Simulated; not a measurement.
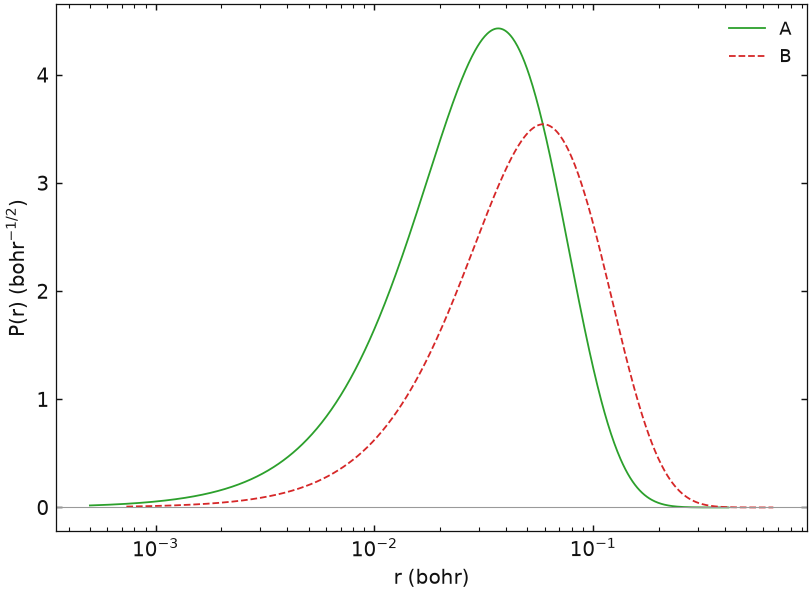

Two nuclei with the same 15 electrons, [Ne] 3s2 3p3 (high spin), were computed: Er⁵³⁺; Fm⁸⁵⁺. The calculation used the in-house radial solver at this level: scalar-relativistic Kohn-Sham, PBE, spin-polarised, spherical densities, point nucleus.

The plot shows P(r) = r R(r) of the 2p up orbital in both runs (large components where relativistic).

Question: Assign A and B.

Answer: A is Fm⁸⁵⁺ (⟨r⟩ = 0.0475 bohr, eigenvalue −30.33 keV); B is Er⁵³⁺ (⟨r⟩ = 0.0756 bohr, eigenvalue −12.30 keV). The larger nuclear charge pulls the orbital in.

Of two timed runs behind this, the shorter needed 0.14 s of wall time and the longer 0.15 s, on one thread (processor not recorded).
